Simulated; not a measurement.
# Simulated STM of Mo(110)-(2x2)-Cu, hollow site, part 3 of 3

Aim: Tersoff-Hamann images and vacuum spectra of Mo(110)-(2x2)-Cu, hollow site.

Plane-wave DFT, PBE, built-in PAW (the session's first sound run).

So far, work function, upper face (eV): step 2 (relaxing the slab) 4.06; step 3 (images and spectra) 4.07.

## (4) Another functional: hamiltonian.xc = "r2scan"

This step: plane-wave DFT, r2SCAN, built-in PAW; Tersoff-Hamann images, but for the change named below.

The geometry is kept and the functional is r2SCAN; other changes against the main runs: but for the change named below files and cutoff 420 → 500.

input.yaml reads:

```yaml
crystal:
  lattice:
    - [5.4559600438, 0.0, 0.0]
    - [1.8186533479, 5.1439284598, 0.0]
    - [0.0, 0.0, 26.1746883198]
  atoms:
    - { symbol: Mo, position: [0.0, 0.0, 0.3247412117] }
    - { symbol: Mo, position: [0.0, 0.5, 0.3247412117] }
    - { symbol: Mo, position: [0.5, 0.0, 0.3247412117] }
    - { symbol: Mo, position: [0.5, 0.5, 0.3247412117] }
    - { symbol: Mo, position: [0.25, 0.25, 0.40983817] }
    - { symbol: Mo, position: [0.25, 0.75, 0.40983817] }
    - { symbol: Mo, position: [0.75, 0.25, 0.40983817] }
    - { symbol: Mo, position: [0.75, 0.75, 0.40983817] }
    - { symbol: Mo, position: [4.6021e-06, 4.6021e-06, 0.4942773534] }
    - { symbol: Mo, position: [1.28997e-05, 0.4999963953, 0.4958237713] }
    - { symbol: Mo, position: [0.4999963953, 1.28997e-05, 0.4958237713] }
    - { symbol: Mo, position: [0.4999980871, 0.4999980871, 0.4960072645] }
    - { symbol: Mo, position: [0.2514953287, 0.2514953287, 0.5799247522] }
    - { symbol: Mo, position: [0.241424082, 0.7586541313, 0.5775300796] }
    - { symbol: Mo, position: [0.7586541313, 0.241424082, 0.5775300796] }
    - { symbol: Mo, position: [0.7485421614, 0.7485421614, 0.5799123594] }
    - { symbol: Cu, position: [0.500141081, 0.500141081, 0.6514898257] }
kpoints:
  mp_grid: { grid: [12, 12, 1] }
hamiltonian:
  xc: r2scan
scf:
  occupations: { method: fermi_dirac, width: 0.05 }
  convergence: { dr2_threshold: 1.0e-09 }
  n_extra_bands: 33
efield:
  axis: 3
  dipole_correction: true
  ramp_position: 0.97
  ramp_width: 0.06
output:
  band_densities: [{ e_range: [-0.4, 0] }, { e_range: [0, 0.4] }]
  write_potential: true
  write_density: true
  volumetric_format: npy
```

The run is started by

```sh
> dft run input.yaml --threads 4 --pin off --max-ram 12288MiB --backend cpu --events-out ev --progress --plain --runs-dir out
```

Numbers of over 12 decimals in the logs are rounded to 6 here.

What it wrote:

```text
[...]
Crystal: 17 atoms, lattice volume = 734.594 Å³
Basis set: ecut = 500 eV, 18529 PW (Γ), exchange–correlation on 160×160×768 points (64 copies of the dense FFT grid, shifted against one another)
Bands: 155, of which v1, the nominal top of the filled ones, is band 122 counted from 1 (121 counted from 0)
Symmetry: 2 space group operations
[...]
k-points: 43 of 144 (time reversal used)
[...]
SCF iter   1: F=—  HF=-86101.703154 eV  |F-HF|=—  |Δ(HF+E_count)|=         —  Δρ=9.85e-3  dr2=1.68e0  dr2_τ=3.26e-1  ethr=1.77e-3  p=0.096 e·Å  D=2.36e-2 V/Å  ΔV_dip=-0.62 eV  dr2_dipole=4.58e-1  V_vac-E_F(+/−)=4.23/4.85 eV  ⟨swp⟩=8.8  Hψ=31721  notcnv=0  defer=96
[...]
SCF iter  13: F=-86101.670081 eV  HF=-86101.670081 eV  |F-HF|=1.16e-10  |Δ(HF+E_count)|=   1.12e-9  Δρ=3.13e-7  dr2=6.35e-10  dr2_τ=1.51e-11  ethr=1.00e-12  p=0.103 e·Å  D=2.54e-2 V/Å  ΔV_dip=-0.66 eV  dr2_dipole=8.46e-12  V_vac-E_F(+/−)=4.03/4.70 eV  ⟨swp⟩=12.2  Hψ=22729  notcnv=0
SCF 1 converged in 13 iterations: F = -86101.670081 eV  dr2 = 6.35e-10
[...]
SCF converged after 13 iterations
Free energy (F): -86101.670081 eV
[...]
Internal energy: -86101.552641 eV  (E = F + TS)
E sigma→0 (E₀):  -86101.611361 eV
Entropy (-TS):   -0.117440 eV (-6.908 meV/atom)
Fermi energy:    4.717249 eV
Dipole field:    D = 0.025357 V/Å  (p = 0.102938 e·Å, saw-weighted, corrected)
Work function:   Φ+ = 4.0332 eV   Φ− = 4.6969 eV
[...]
--- Band table (eV; the first three rows and the last of 43) ---
  k-point 0: bands = [... 118 lower, 5.3634, 5.4794, 5.6630, 5.6660, 5.7232, 5.7716, 5.7823, 6.0392, ... 29 higher]
  k-point 1: bands = [... 118 lower, 5.2210, 5.3965, 5.5380, 5.6320, 5.6974, 5.7543, 5.8190, 5.9851, ... 29 higher]
  k-point 2: bands = [... 118 lower, 5.0893, 5.2214, 5.2841, 5.3529, 5.3806, 5.7318, 5.8477, 5.8758, ... 29 higher]
  k-point 42: bands = [... 118 lower, 3.8903, 3.9011, 3.9365, 3.9742, 4.0361, 4.1672, 4.2258, 4.6032, ... 29 higher]
--- Band densities, each state counted as filled ---
  window                                       electrons  max residual (eV)  cut levels
  e_range: [-0.4, 0]                            5.138889             3.4e-6           0
  e_range: [0, 0.4]                             6.666667             2.0e-5           0
```

Run time: 8.6 min. Hardware: 4 threads of Arm Neoverse V1, shared host; peak memory 8.4 GiB.

Numbers from this step:

- energy at zero smearing: -86101.6114 eV
- work function, upper face: 4.033 eV
- work function, lower face: 4.697 eV
- dipole along the normal: 0.1029 e·Å
- decay constant at -0.4 V: 1.167 Å⁻¹
- decay constant at +0.4 V: 1.124 Å⁻¹
- step between the vacuum levels: -0.6637 eV

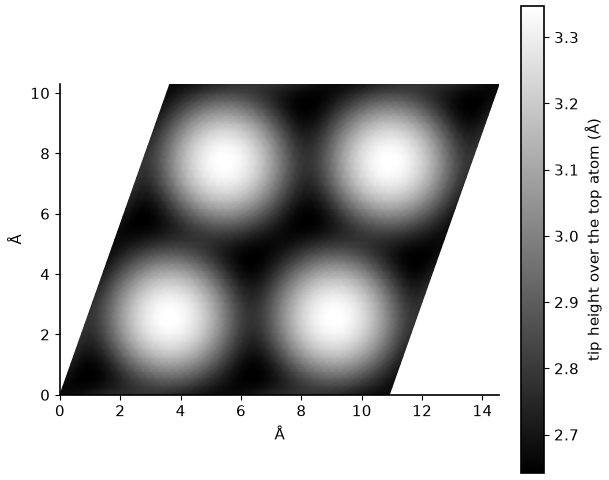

Tip height over the top atom over a1 and a2. Constant current at the density 3.792e-05 e/Å^3, sample bias -0.4 V. The cell is repeated, with its origin at the lower left corner.

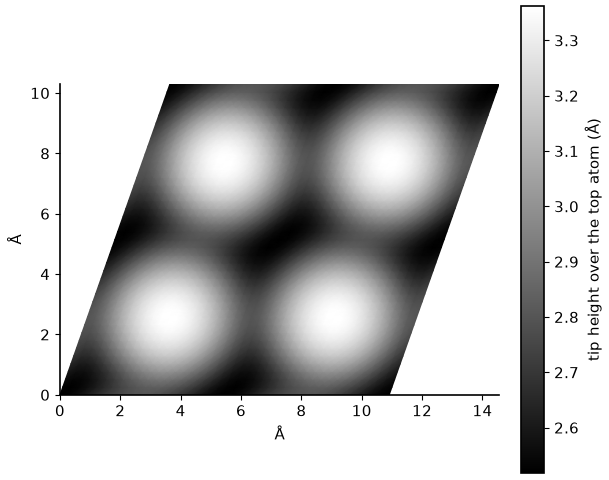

Tip height over the top atom over a1 and a2. Constant current at the density 4.319e-05 e/Å^3, sample bias +0.4 V. The cell is repeated, with its origin at the lower left corner.

The work function comes to 4.03 eV, -0.04 eV from the first level.

## (5) Another functional: hamiltonian.xc = "rpbe"

This step: plane-wave DFT, RPBE, built-in PAW; Tersoff-Hamann images, but for the change named below.

The geometry is kept and the functional is RPBE; other changes against the main runs: but for the change named below files.

input.yaml: that of step 4 with these lines changed.

```diff
@@ -26,3 +26,3 @@
 hamiltonian:
-  xc: r2scan
+  xc: rpbe
 scf:
```

What it wrote:

```text
[...]
Crystal: 17 atoms, lattice volume = 734.594 Å³
Basis set: ecut = 420 eV, 14319 PW (Γ)
Bands: 155, of which v1, the nominal top of the filled ones, is band 122 counted from 1 (121 counted from 0)
Symmetry: 2 space group operations
[...]
k-points: 43 of 144 (time reversal used)
[...]
SCF iter   1: F=—  HF=-86029.423404 eV  |F-HF|=—  |Δ(HF+E_count)|=         —  Δρ=4.02e-3  dr2=1.03e0  ethr=1.77e-3  p=0.096 e·Å  D=2.36e-2 V/Å  ΔV_dip=-0.62 eV  dr2_dipole=1.82e-1  V_vac-E_F(+/−)=4.16/4.78 eV  ⟨swp⟩=8.7  Hψ=31058  notcnv=0  defer=71
[...]
SCF iter  12: F=-86029.383540 eV  HF=-86029.383540 eV  |F-HF|=3.96e-9  |Δ(HF+E_count)|=   5.40e-9  Δρ=2.50e-7  dr2=6.27e-10  ethr=1.00e-12  p=0.090 e·Å  D=2.23e-2 V/Å  ΔV_dip=-0.58 eV  dr2_dipole=8.85e-12  V_vac-E_F(+/−)=3.92/4.50 eV  ⟨swp⟩=11.7  Hψ=29668  notcnv=0
SCF 1 converged in 12 iterations: F = -86029.383540 eV  dr2 = 6.27e-10
[...]
SCF converged after 12 iterations
Free energy (F): -86029.383540 eV
[...]
Internal energy: -86029.255706 eV  (E = F + TS)
E sigma→0 (E₀):  -86029.319623 eV
Entropy (-TS):   -0.127834 eV (-7.520 meV/atom)
Fermi energy:    4.859365 eV
Dipole field:    D = 0.022286 V/Å  (p = 0.090471 e·Å, saw-weighted, corrected)
Work function:   Φ+ = 3.9178 eV   Φ− = 4.5011 eV
[...]
--- Band table (eV; the first three rows and the last of 43) ---
  k-point 0: bands = [... 118 lower, 5.5181, 5.5958, 5.7626, 5.7969, 5.8207, 5.8383, 5.8723, 6.0178, ... 29 higher]
  k-point 1: bands = [... 118 lower, 5.3555, 5.5303, 5.6618, 5.7613, 5.7860, 5.8673, 5.8827, 5.9683, ... 29 higher]
  k-point 2: bands = [... 118 lower, 5.2098, 5.3686, 5.4286, 5.4860, 5.5340, 5.7921, 5.8675, 5.8940, ... 29 higher]
  k-point 42: bands = [... 118 lower, 4.0967, 4.1085, 4.1433, 4.1618, 4.2110, 4.3242, 4.3820, 4.7582, ... 29 higher]
--- Band densities, each state counted as filled ---
  window                                       electrons  max residual (eV)  cut levels
  e_range: [-0.4, 0]                            5.444444             3.9e-6           0
  e_range: [0, 0.4]                             7.347222             2.8e-5           0
```

The job ended after 4.8 min (4 threads; peak memory 6 GiB; 19 min of CPU time).

Numbers from this step:

| Property | Result |
| --- | --- |
| energy at zero smearing | -86029.3196 eV |
| work function, upper face | 3.918 eV |
| work function, lower face | 4.501 eV |
| dipole along the normal | 0.09047 e·Å |
| decay constant at -0.4 V | 1.129 Å⁻¹ |
| decay constant at +0.4 V | 1.075 Å⁻¹ |
| step between the vacuum levels | -0.5833 eV |

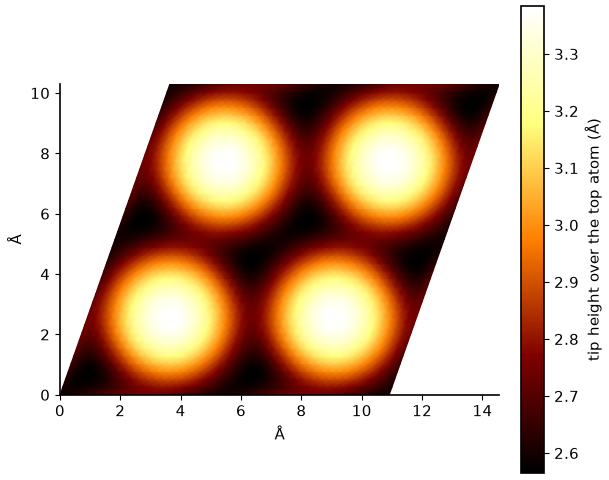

Tip height over the top atom over a1 and a2. Constant current at the density 4.790e-05 e/Å^3, sample bias -0.4 V. The cell is repeated, with its origin at the lower left corner.

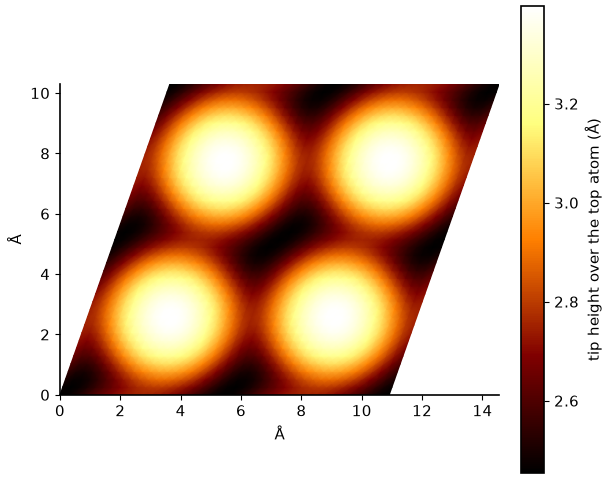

Tip height over the top atom over a1 and a2. Constant current at the density 5.956e-05 e/Å^3, sample bias +0.4 V. The cell is repeated, with its origin at the lower left corner.

The work function comes to 3.92 eV, -0.16 eV from the first level.

## (6) The same run with other settings

This step: plane-wave DFT, PBE, built-in PAW; Tersoff-Hamann images.

A run with a changed input: it repeats the earlier run that gave the images with kpoints.mp_grid.grid from [12, 12, 1] to [3, 3, 1]; its output block differs too.

input.yaml: that of step 5 with these lines changed.

```diff
@@ -24,5 +24,5 @@
 kpoints:
-  mp_grid: { grid: [12, 12, 1] }
+  mp_grid: { grid: [3, 3, 1] }
 hamiltonian:
-  xc: rpbe
+  xc: pbe
 scf:
```

What it wrote:

```text
[...]
Crystal: 17 atoms, lattice volume = 734.594 Å³
Basis set: ecut = 420 eV, 14319 PW (Γ)
Bands: 155, of which v1, the nominal top of the filled ones, is band 122 counted from 1 (121 counted from 0)
Symmetry: 2 space group operations
[...]
k-points: 4 of 9 (time reversal used)
[...]
SCF iter   1: F=—  HF=-85911.658223 eV  |F-HF|=—  |Δ(HF+E_count)|=         —  Δρ=4.81e-3  dr2=5.86e-1  ethr=1.77e-3  p=0.096 e·Å  D=2.36e-2 V/Å  ΔV_dip=-0.62 eV  dr2_dipole=4.83e-2  V_vac-E_F(+/−)=4.32/4.94 eV  ⟨swp⟩=8.5  Hψ=2945  notcnv=0  defer=4
[...]
SCF iter  13: F=-85911.619911 eV  HF=-85911.619911 eV  |F-HF|=4.07e-10  |Δ(HF+E_count)|=  7.86e-10  Δρ=2.04e-7  dr2=4.47e-10  ethr=1.00e-12  p=0.100 e·Å  D=2.46e-2 V/Å  ΔV_dip=-0.64 eV  dr2_dipole=9.64e-11  V_vac-E_F(+/−)=4.20/4.84 eV  ⟨swp⟩=2.8  Hψ=1130  notcnv=0
SCF 1 converged in 13 iterations: F = -85911.619911 eV  dr2 = 4.47e-10
[...]
SCF converged after 13 iterations
Free energy (F): -85911.619911 eV
[...]
Internal energy: -85911.500267 eV  (E = F + TS)
E sigma→0 (E₀):  -85911.560089 eV
Entropy (-TS):   -0.119643 eV (-7.038 meV/atom)
Fermi energy:    4.608269 eV
Dipole field:    D = 0.024558 V/Å  (p = 0.099696 e·Å, saw-weighted, corrected)
Work function:   Φ+ = 4.1975 eV   Φ− = 4.8403 eV
[...]
--- Band table (eV) ---
  k-point 0: bands = [... 118 lower, 5.3502, 5.4294, 5.6045, 5.6324, 5.6565, 5.6716, 5.7062, 5.8446, ... 29 higher]
  k-point 1: bands = [... 118 lower, 4.2935, 4.3346, 4.5152, 4.7392, 4.9757, 5.1994, 5.2535, 5.4245, ... 29 higher]
  k-point 2: bands = [... 118 lower, 4.2310, 4.3155, 4.3732, 4.3806, 4.6097, 4.6297, 4.7258, 4.7468, ... 29 higher]
  k-point 3: bands = [... 118 lower, 3.3538, 4.2156, 4.3266, 4.3549, 4.4581, 4.5483, 4.5984, 4.7313, ... 29 higher]
--- Band densities, each state counted as filled ---
  window                                       electrons  max residual (eV)  cut levels
  e_range: [-0.4, 0]                            8.222222             2.8e-6           0
  e_range: [0, 0.4]                             5.333333             3.2e-5           0
```

It took 30 s on 4 threads; peak memory 2.1 GiB.

```
                                    quantity  this run  earlier run  difference
              work function, upper face (eV)     4.197        4.074        0.12
              work function, lower face (eV)     4.840        4.652        0.19
               dipole along the normal (e·Å)   0.09970      0.08962       0.010
              decay constant at -0.4 V (Å⁻¹)     1.145        1.153     -0.0084
corrugation at -0.4 V, setpoint from 3 Å (Å)    0.7902       0.8115      -0.021
              decay constant at +0.4 V (Å⁻¹)     1.192        1.106       0.086
corrugation at +0.4 V, setpoint from 3 Å (Å)     1.125       0.9276        0.20
```

What moves beyond 0.01 in its unit (for the dipole 0.5 % and 5e-5 e·Å, for corrugations under 0.1 Å a tenth of their size): dipole along the normal (+0.0101 e·Å), corrugation at +0.4 V, setpoint from 3 Å (+0.197 Å), work function, lower face (+0.188 eV), work function, upper face (+0.123 eV) and decay constant at +0.4 V (+0.0857 Å⁻¹), among others.

The change shows in the results, which are not taken further.

## (7) The same run with other settings

Another changed input: it repeats the earlier run that gave the images with crystal.symmetry to detect: false and basis.ecutwfc to 40.4 Ry; its output block differs too.

input.yaml: that of step 6 with these lines changed.

```diff
@@ -23,4 +23,5 @@
     - { symbol: Cu, position: [0.500141081, 0.500141081, 0.6514898257] }
+  symmetry: { detect: false }
 kpoints:
-  mp_grid: { grid: [3, 3, 1] }
+  mp_grid: { grid: [12, 12, 1] }
 hamiltonian:
@@ -41 +42,3 @@
   volumetric_format: npy
+basis:
+  ecutwfc: "40.4 Ry"
```

What it wrote:

```text
[...]
Crystal: 17 atoms, lattice volume = 734.594 Å³
Basis set: ecut = 549.670002 eV, 21485 PW (Γ)
Bands: 155, of which v1, the nominal top of the filled ones, is band 122 counted from 1 (121 counted from 0)
Symmetry: 1 space group operations
k-points: 74 of 144 (time reversal used)
[...]
SCF iter   1: F=—  HF=-85911.421505 eV  |F-HF|=—  |Δ(HF+E_count)|=         —  Δρ=4.02e-3  dr2=9.01e-1  ethr=1.77e-3  p=0.096 e·Å  D=2.36e-2 V/Å  ΔV_dip=-0.62 eV  dr2_dipole=1.98e-1  V_vac-E_F(+/−)=4.24/4.86 eV  ⟨swp⟩=8.7  Hψ=54055  notcnv=0  defer=135
[...]
SCF iter  12: F=-85911.392920 eV  HF=-85911.392920 eV  |F-HF|=5.82e-11  |Δ(HF+E_count)|=  3.49e-10  Δρ=1.14e-7  dr2=1.24e-10  ethr=1.00e-12  p=0.090 e·Å  D=2.21e-2 V/Å  ΔV_dip=-0.58 eV  dr2_dipole=2.80e-12  V_vac-E_F(+/−)=4.07/4.65 eV  ⟨swp⟩=12.5  Hψ=36258  notcnv=0
SCF 1 converged in 12 iterations: F = -85911.392920 eV  dr2 = 1.24e-10
[...]
SCF converged after 12 iterations
Free energy (F): -85911.392920 eV
[...]
Internal energy: -85911.264921 eV  (E = F + TS)
E sigma→0 (E₀):  -85911.328921 eV
Entropy (-TS):   -0.128000 eV (-7.529 meV/atom)
Fermi energy:    4.732011 eV
Dipole field:    D = 0.022087 V/Å  (p = 0.089666 e·Å, saw-weighted, corrected)
Work function:   Φ+ = 4.0739 eV   Φ− = 4.6520 eV
[...]
--- Band table (eV; the first three rows and the last of 74) ---
  k-point 0: bands = [... 118 lower, 5.3878, 5.4743, 5.6371, 5.6702, 5.6929, 5.7104, 5.7437, 5.8864, ... 29 higher]
  k-point 1: bands = [... 118 lower, 5.2280, 5.4048, 5.5337, 5.6369, 5.6603, 5.7394, 5.7546, 5.8372, ... 29 higher]
  k-point 2: bands = [... 118 lower, 5.0843, 5.2419, 5.3039, 5.3623, 5.4076, 5.6643, 5.7362, 5.7663, ... 29 higher]
  k-point 73: bands = [... 118 lower, 3.9720, 3.9845, 4.0193, 4.0339, 4.0813, 4.1978, 4.2551, 4.6326, ... 29 higher]
--- Band densities, each state counted as filled ---
  window                                       electrons  max residual (eV)  cut levels
  e_range: [-0.4, 0]                            5.500000             3.8e-6           0
  e_range: [0, 0.4]                             7.305556             2.1e-5           0
```

Elapsed: 12 min, on 4 threads; peak memory 12 GiB.

Numbers from this step:

| Property | Result |
| --- | --- |
| energy at zero smearing | -85911.3289 eV |
| work function, upper face | 4.074 eV |
| work function, lower face | 4.652 eV |
| dipole along the normal | 0.08967 e·Å |
| decay constant at -0.4 V | 1.153 Å⁻¹ |
| decay constant at +0.4 V | 1.107 Å⁻¹ |
| step between the vacuum levels | -0.5781 eV |

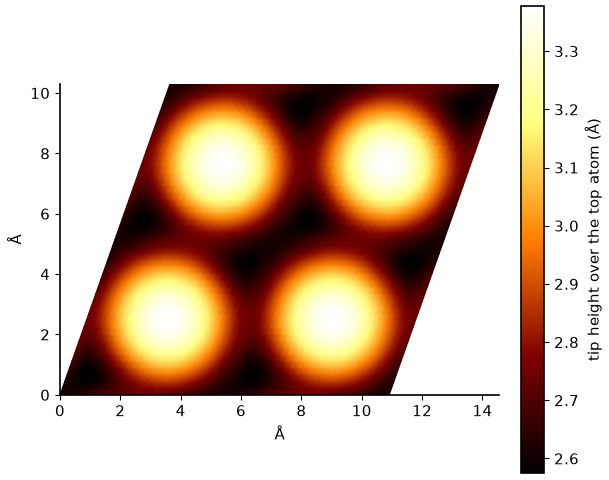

Tip height over the top atom over a1 and a2. Constant current at the density 4.253e-05 e/Å^3, sample bias -0.4 V. The cell is repeated, with its origin at the lower left corner.

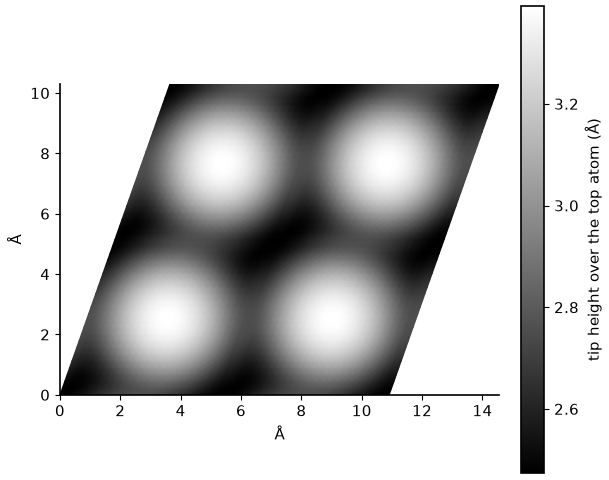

Tip height over the top atom over a1 and a2. Constant current at the density 5.173e-05 e/Å^3, sample bias +0.4 V. The cell is repeated, with its origin at the lower left corner.

```
                                    quantity  this run  earlier run  difference
              work function, upper face (eV)     4.074        4.074     -3.8e-4
              work function, lower face (eV)     4.652        4.652     -1.1e-4
               dipole along the normal (e·Å)   0.08967      0.08962      4.2e-5
              decay constant at -0.4 V (Å⁻¹)     1.153        1.153      1.2e-4
corrugation at -0.4 V, setpoint from 3 Å (Å)    0.8104       0.8115     -0.0012
              decay constant at +0.4 V (Å⁻¹)     1.107        1.106      1.1e-4
corrugation at +0.4 V, setpoint from 3 Å (Å)    0.9258       0.9276     -0.0018
```

Nothing in the table moves by 0.01 in its unit (for the dipole 0.5 % and 5e-5 e·Å).

## (8) Outcome

```yaml
work_function: 4.07 eV
filled_states_sample_bias_minus_0p05_v_setpoint_the_mean_density_at_3_a: corrugation 0.73 Å, highest over Cu
filled_states_sample_bias_minus_0p05_v_setpoint_the_mean_density_at_4p5_a: corrugation 0.43 Å, highest over Cu
filled_states_sample_bias_minus_0p4_v_setpoint_the_mean_density_at_3_a: corrugation 0.81 Å, highest over Cu
filled_states_sample_bias_minus_0p4_v_setpoint_the_mean_density_at_4p5_a: corrugation 0.50 Å, highest over Cu
filled_states_sample_bias_minus_1p2_v_setpoint_the_mean_density_at_3_a: corrugation 0.79 Å, highest over Cu
filled_states_sample_bias_minus_1p2_v_setpoint_the_mean_density_at_4p5_a: corrugation 0.47 Å, highest over Cu
empty_states_sample_bias_plus_0p05_v_setpoint_the_mean_density_at_3_a: corrugation 1.1 Å, highest over Cu
empty_states_sample_bias_plus_0p05_v_setpoint_the_mean_density_at_4p5_a: corrugation 0.69 Å, highest over Cu
empty_states_sample_bias_plus_0p4_v_setpoint_the_mean_density_at_3_a: corrugation 0.93 Å, highest over Cu
empty_states_sample_bias_plus_0p4_v_setpoint_the_mean_density_at_4p5_a: corrugation 0.59 Å, highest over Cu
empty_states_sample_bias_plus_1p2_v_setpoint_the_mean_density_at_3_a: corrugation 1.0 Å, highest over Cu
empty_states_sample_bias_plus_1p2_v_setpoint_the_mean_density_at_4p5_a: corrugation 0.63 Å, highest over Cu
```

The bright spots lie over Cu in the filled states and over Cu in the empty states, with corrugations from 0.43 to 1.1 Å. Between 3 and 5 Å the density falls as exp(−2κz) with κ from 1.02 to 1.16 Å⁻¹, so the current drops by a factor of 7.7 to 10 per ångström. Windows of 0.1 eV or less hold few states of the mesh, so their images are sensitive to sampling. The Tersoff-Hamann model takes an s-wave tip and leaves out forces between tip and sample. The in-plane cell was held at the value typed in, not relaxed. Spin-orbit coupling is left out, which matters for the bands of elements this heavy.

[Logs are printed without paths, hosts, clocks, repeated set-up lines and the standing remarks that a program may print on its own settings, such as how far it seeks lower states.]

[Hosts, paths, dates, database ids (printed as entryN), source tags and the programs' standing remarks are cut or masked in the printed files.]
